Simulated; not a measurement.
# Cs (bcc type): how the settings move a single-point run

Aim: see which settings change the result for Cs (bcc type), by how much, and at what cost.

Program: an electronic-structure code. Level of theory: reference: DFT, PBEsol, all-electron LAPW, scalar-relativistic. These are calculated values, not measurements.

**1. The starting structure**

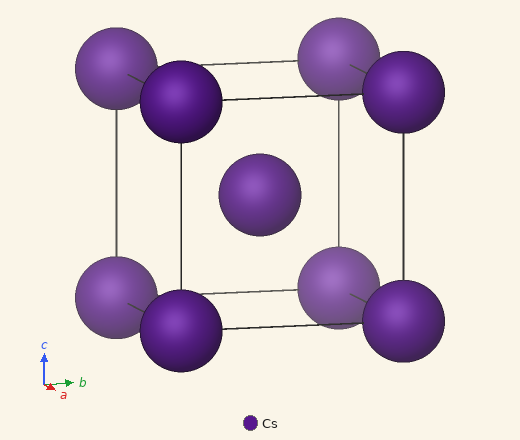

Start, viewed slightly off an axis; caesium purple. Atoms on the faces are drawn again on the opposite ones. The cell drawn here is the conventional one.

Structure file:

```cif
data_structure
_symmetry_space_group_name_H-M 'P 1'
_symmetry_Int_Tables_number 1
_cell_length_a 5.2351
_cell_length_b 5.2351
_cell_length_c 5.2351
_cell_angle_alpha 109.471
_cell_angle_beta 109.471
_cell_angle_gamma 109.471
_cell_volume 110.45
loop_
_atom_site_label
_atom_site_type_symbol
_atom_site_fract_x
_atom_site_fract_y
_atom_site_fract_z
_atom_site_occupancy
Cs1 Cs 0.00000 0.00000 0.00000 1
```

**2. The reference run**

Input file input.yaml:

```yaml
crystal:
  lattice:
    - [-3.022497532, 3.022497532, 3.022497532]
    - [3.022497532, -3.022497532, 3.022497532]
    - [3.022497532, 3.022497532, -3.022497532]
  atoms:
    - { symbol: Cs, position: [0.0, 0.0, 0.0] }
kpoints:
  mp_grid: { grid: [9, 9, 9] }
  band_path:
    path:
      - [0.0, 0.0, 0.0]
      - [0.5, -0.5, 0.5]
      - [0.0, 0.0, 0.5]
      - [0.0, 0.0, 0.0]
      - [0.25, 0.25, 0.25]
      - [0.5, -0.5, 0.5]
      - [0.25, 0.25, 0.25]
      - [0.0, 0.0, 0.5]
    npoints: 14
scf:
  occupations: { method: fermi_dirac, width: 0.05 }
hamiltonian:
  xc: pbesol
  pseudopotentials: { kind: all_electron, lapw: { basis_error: 0.001 } }
output:
  forces: true
  stress: true
  eigenvalues: true
  populations: true
  dos: { projected: true, de: 0.2, e_range: [-14, 8] }
```

Command:

```bash
$ dft run input.yaml --threads 1 --pin off --max-ram 2048MiB --backend cpu --events-out ev --progress --plain --runs-dir out
```

Excerpt of the output:

```text
[...]
Basis set: ecut = 46.392678203407705 eV, 79 PW (Γ), exchange–correlation at level 2
[...]
k-points: 35 of 729
[...]
SCF iter   1: F=—  HF=-211800.614988 eV  |F-HF|=—  |Δ(HF+E_count)|=         —  Δρ=8.39e-4  dr2=2.03e-3  ethr=1.07e-5  ⟨swp⟩=5.0  Hψ=3526  notcnv=0
preconditioner: auto → Kerker (q_TF=auto, 2.035 Å⁻¹)  [metal: Δε(μ)=0.054 eV  Ē_g=2.714 eV  σ=0.050 eV  W_gap=0.25  n_scr=12 (ndim 8)  ℏωp=3.5 eV  f_vac=0.000  D(μ)=1.22/eV (n_scr^D=0)]
SCF iter   2: F=—  HF=-211800.613690 eV  |F-HF|=—  |Δ(HF+E_count)|=   1.30e-3  Δρ=6.15e-4  dr2=1.23e-3  ethr=1.07e-5  ⟨swp⟩=2.0  Hψ=1602  notcnv=0
[...]
SCF iter   6: F=—  HF=-211800.614312 eV  |F-HF|=—  |Δ(HF+E_count)|=   2.67e-6  Δρ=2.47e-5  dr2=1.38e-6  ethr=7.26e-9  ⟨swp⟩=2.0  Hψ=2600  notcnv=0
SCF iter   7: F=-211800.614312 eV  HF=-211800.614312 eV  |F-HF|=2.46e-8  |Δ(HF+E_count)|=   1.25e-7  Δρ=5.17e-6  dr2=6.29e-8  ethr=7.26e-9  ⟨swp⟩=2.0  Hψ=1602  notcnv=0
[...]
SCF converged after 7 iterations
Free energy (F): -211800.614312 eV
[...]
E sigma→0 (E₀):  -211800.609440 eV
[...]
Fermi energy:    3.452293 eV
[...]
  P = ⅓ Tr σ = -0.0354 GPa (-0.354 kbar)
[...]
```

Wall time 3.6 s (1 thread of Arm Neoverse V2, shared host); peak memory 0.21 GiB.

**3. Changed: preconditioner ldos, lower_state_search light**

Edit input.yaml of step 2 so:

```diff
@@ -22,2 +22,4 @@
   occupations: { method: fermi_dirac, width: 0.05 }
+  mixing: { preconditioner: ldos }
+  lower_state_search: light
 hamiltonian:
@@ -30,2 +32 @@
   populations: true
-  dos: { projected: true, de: 0.2, e_range: [-14, 8] }
```

Command:

```bash
$ dft run input.yaml --threads 1 --pin off --max-ram 2048MiB --backend cpu --events-out ev --progress --plain --runs-dir out
```

The log of the run, cut to the lines that bear on the results:

```text
Cs: projections on atomic orbitals take those of the free atom 1s2 2s2 2p6 3s2 3p6 3d10 4s2 4p6 4d10 5s2 5p6 6s1, of charge +0.00 (hamiltonian.pseudopotentials.projection_atoms)
LAPW: plane waves up to 3.490 Å⁻¹, error target 1.0e-3 eV per atom; small_component_spin mean_spin; Cs in spheres of 2.618 Å, 19 of its electrons in bands, Dirac shells []
[...]
Pseudopotentials: kind: all_electron
Pseudopotential: Cs, LAPW, valence charge 19, Koelling and Harmon's equation, gaussian nucleus
Functional definition: PBEsol
[...]
Crystal: 1 atoms, lattice volume = 110.448 Å³
Basis set: ecut = 46.392678203407705 eV, 79 PW (Γ), exchange–correlation at level 2
Bands: 14, of which v1, the nominal top of the filled ones, is band 10 counted from 1 (9 counted from 0)
Symmetry: 48 space group operations
Space group: Im-3m (ITA 229), of the structure as read, at distance tolerance 4.8e-5 Å
k-points: 35 of 729
[...]
SCF iter   1: F=—  HF=-211800.614988 eV  |F-HF|=—  |Δ(HF+E_count)|=         —  Δρ=8.39e-4  dr2=2.03e-3  ethr=1.07e-5  ⟨swp⟩=5.0  Hψ=3526  notcnv=0
[...]
SCF iter   6: F=-211800.614312 eV  HF=-211800.614312 eV  |F-HF|=4.57e-9  |Δ(HF+E_count)|=   9.14e-8  Δρ=2.15e-6  dr2=1.15e-8  ethr=4.49e-9  ⟨swp⟩=2.7  Hψ=1628  notcnv=0
[...]
NSCF: frozen V_eff on 99 k-points
SCF converged after 6 iterations
Free energy (F): -211800.614312 eV
[...]
E sigma→0 (E₀):  -211800.609440 eV
Entropy (-TS):   -0.009744 eV (-9.744 meV/atom)
Fermi energy:    3.452287 eV
[...]
--- Forces (eV/Å), atoms counted from 1 ---
  atom   1  Cs    -0.00000000    -0.00000000     0.00000000
[...]
--- Stress (GPa, compression-positive) ---
       -0.035432      -0.000000      -0.000000
       -0.000000      -0.035432       0.000000
       -0.000000       0.000000      -0.035432
  P = ⅓ Tr σ = -0.0354 GPa (-0.354 kbar)
--- Band table (eV; the first three rows and the last of 35) ---
  k-point 0: bands = ["-67.7441", "-67.7441", "-67.7441", "-67.7440", "-67.7440", "-20.3747", "-7.0840", "-7.0840", "-7.0840", "1.7273", "5.9759", "5.9759", "5.9759", "6.8777"]
[...]
--- Löwdin populations: 1 site ---
  site symbol       q [e]
     0     Cs     54.9625
  spilling = 0.000682 (of n_electrons = 55.000000)
```

Wall time 3.9 s (1 thread of Arm Neoverse V2, shared host); peak memory 0.21 GiB.

The changed input (mixing and search for lower states) leaves the energy the same to the digits printed.

**4. Variant: mp_grid.grid [11, 11, 11], occupations.method gaussian, occupations.width 0.3, xc rpbe**

Edit input.yaml of step 2 so:

```diff
@@ -8,3 +8,3 @@
 kpoints:
-  mp_grid: { grid: [9, 9, 9] }
+  mp_grid: { grid: [11, 11, 11] }
   band_path:
@@ -21,5 +21,5 @@
 scf:
-  occupations: { method: fermi_dirac, width: 0.05 }
+  occupations: { method: gaussian, width: 0.3 }
 hamiltonian:
-  xc: pbesol
+  xc: rpbe
   pseudopotentials: { kind: all_electron, lapw: { basis_error: 0.001 } }
@@ -30,2 +30 @@
   populations: true
-  dos: { projected: true, de: 0.2, e_range: [-14, 8] }
```

Command:

```bash
$ dft run input.yaml --threads 1 --pin off --max-ram 2048MiB --backend cpu --events-out ev --progress --plain --runs-dir out
```

The log of the run, cut to the lines that bear on the results:

```text
Cs: projections on atomic orbitals take those of the free atom 1s2 2s2 2p6 3s2 3p6 3d10 4s2 4p6 4d10 5s2 5p6 6s1, of charge +0.00 (hamiltonian.pseudopotentials.projection_atoms)
LAPW: plane waves up to 3.493 Å⁻¹, error target 1.0e-3 eV per atom; small_component_spin mean_spin; Cs in spheres of 2.618 Å, 19 of its electrons in bands, Dirac shells []
[...]
[... 2 set-up lines as earlier in the session ...]
Functional definition: RPBE
[...]
Crystal: 1 atoms, lattice volume = 110.448 Å³
Basis set: ecut = 46.49307108292196 eV, 79 PW (Γ), exchange–correlation at level 2
Bands: 14, of which v1, the nominal top of the filled ones, is band 10 counted from 1 (9 counted from 0)
[... 2 set-up lines as earlier in the session ...]
k-points: 56 of 1331
[...]
NSCF: frozen V_eff on 99 k-points
SCF converged after 7 iterations
Free energy (F): -211895.220177 eV
[...]
E sigma→0 (E₀):  -211895.192626 eV
Entropy (-TS):   -0.055102 eV (-55.102 meV/atom)
Fermi energy:    3.671416 eV
[...]
--- Forces (eV/Å), atoms counted from 1 ---
  atom   1  Cs    -0.00000000     0.00000000    -0.00000000
[...]
--- Stress (GPa, compression-positive) ---
        0.390380      -0.000000      -0.000000
       -0.000000       0.390380       0.000000
       -0.000000       0.000000       0.390380
  P = ⅓ Tr σ = 0.3904 GPa (3.904 kbar)
--- Band table (eV; the first three rows and the last of 56) ---
  k-point 0: bands = ["-67.6894", "-67.6894", "-67.6894", "-67.6893", "-67.6893", "-20.2097", "-6.9679", "-6.9679", "-6.9679", "1.9715", "6.2309", "6.2309", "6.2309", "7.0857"]
[...]
--- Löwdin populations: 1 site ---
  site symbol       q [e]
     0     Cs     54.9511
  spilling = 0.000888 (of n_electrons = 55.000000)
```

Wall time 5 s (1 thread of Arm Neoverse V2, shared host); peak memory 0.22 GiB.

Total energies don't compare across a change of functional; the pressure goes from 0.0 to 0.4 GPa. The k-point mesh and smearing changed too.

**5. Comparison**

```csv
run,ending,energy change,pressure (GPa),gap (eV),force (eV/Å),cycles,time
reference,converged,0,0.0,0.00,0.00,7,3.6 s
"1: preconditioner ldos, lower_state_search light",converged,0.0 meV/atom,0.0,0.00,0.00,6,3.9 s
"2: mp_grid.grid [11, 11, 11], occupations.method gaussian, occupations.width 0.3, xc rpbe",converged,not comparable,0.4,0.00,0.00,7,5 s
```

Times don't compare one to one where runs were asked for different outputs or read a saved state (see the inputs); cycles may leave out searches for a lower state.

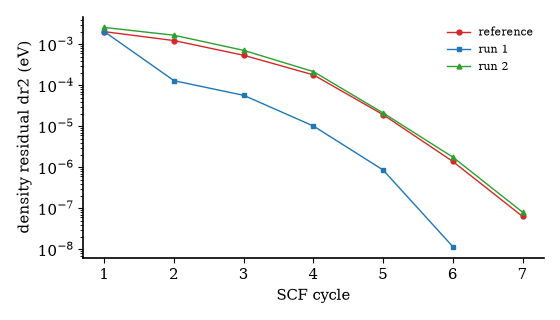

Residual by cycle in the longest SCF loop of each run; runs are numbered as in the table.

«preconditioner ldos, lower_state_search light» leaves the energy as it was.
